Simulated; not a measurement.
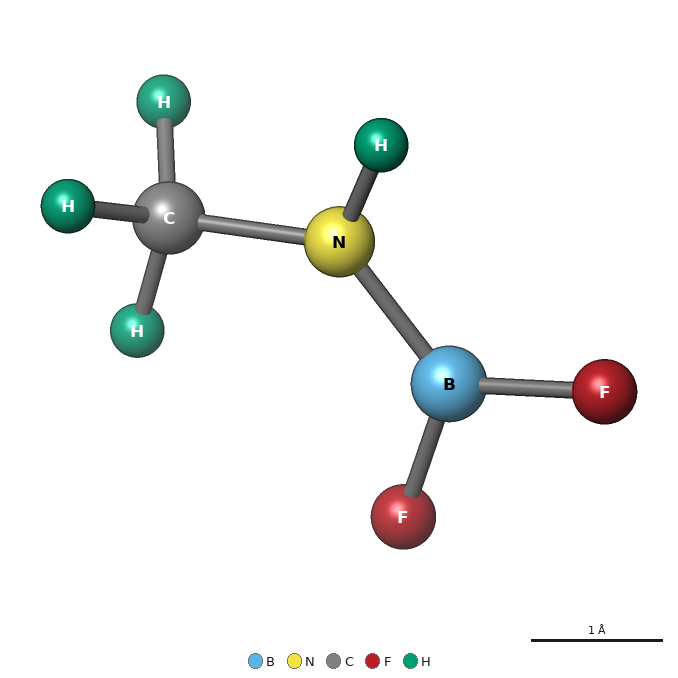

Ball-and-stick drawing of a structure.

The geometry was computed by an optimisation with PBE0-D4/def2-TZVP.

Identify the structure.

The molecule is CH₄BF₂N. This geometry has Cs symmetry. Coordination: 1 B trigonal planar; 1 N trigonal planar; 1 C tetrahedral.

The parts below concern this one geometry. Atoms keep their numbers from picture to picture.

## Shape

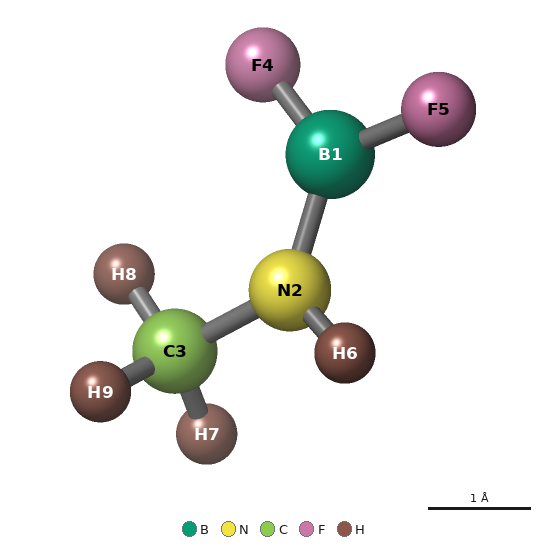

Give the bond lengths.

```
 bond  length (Å)
B1–N2       1.391
B1–F4       1.331
B1–F5       1.332
N2–C3       1.444
N2–H6       1.006
C3–H7       1.094
C3–H8       1.089
C3–H9       1.094
```

## Electronic properties

Level of theory: RKS PBE0-D4/def2-TZVPP.

Give the dispersion correction at this level.

Answer. −10.6 kJ/mol.

Estimate the HOMO energy (Kohn–Sham orbital).

Answer. −7.84 eV.

What is the LUMO energy (Kohn–Sham orbital)?

Answer. 0.77 eV.

## Dipole moment

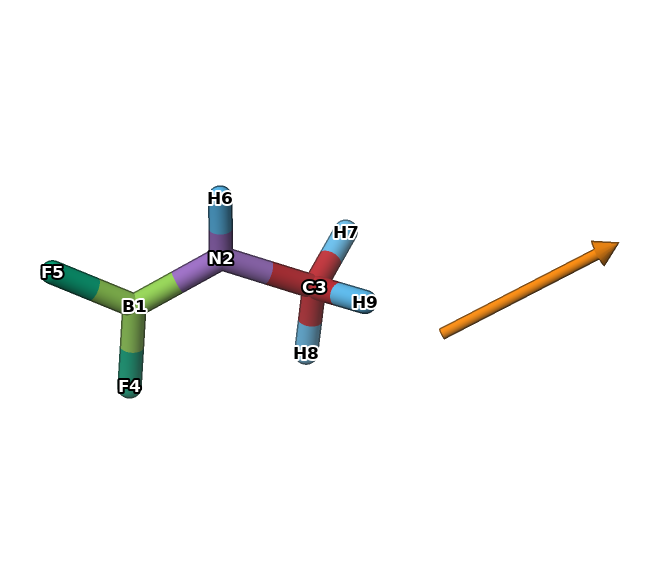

The arrow beside the molecule shows the direction of the dipole moment, from the negative to the positive end (its length means nothing). Method: RKS PBE0-D4/def2-TZVP.

Estimate the dipole moment.

Answer. 2.79 D; it points from the side of F4, F5 to the side of H7, H9 (the outermost atoms at the two ends).

## Charges

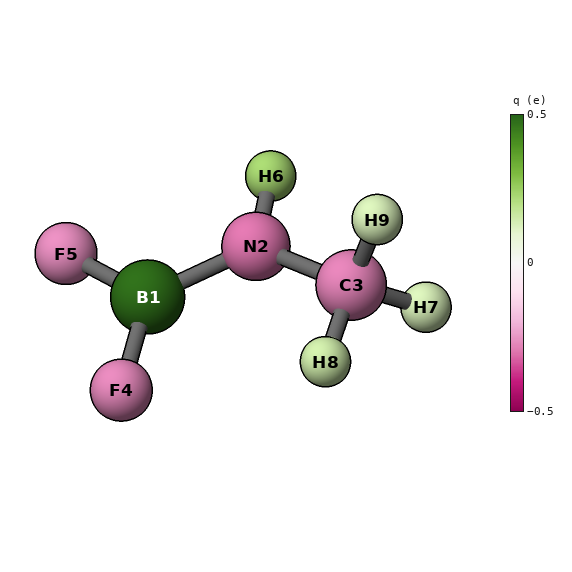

Atoms are coloured by their Mulliken charges. Properties computed with RKS PBE0-D4/def2-TZVP.

List the Mulliken charges.

```
atom  value (e)
  B1       0.48
  N2      −0.30
  C3      −0.28
  F4      −0.27
  F5      −0.26
  H6       0.23
  H7       0.13
  H8       0.15
  H9       0.13
```

Mulliken values depend strongly on the basis set and can even reverse the polarity of a bond.

Wall-clock times with 9 atoms in the input: PBE0-D4/def2-TZVPP, 1.7 s; PBE0-D4/def2-TZVP relaxation, 12 s; PBE0-D4/def2-TZVP vibrational analysis, 72 s. They ran on 4 threads of Arm Neoverse V1. Launch command: `dft run in.yaml --threads 4 --pin off --events-out ev --progress --plain --max-ram 9574MiB`. The times give a sense of scale, and aren't a controlled comparison. The hosts were shared with other jobs. The program was a development build.
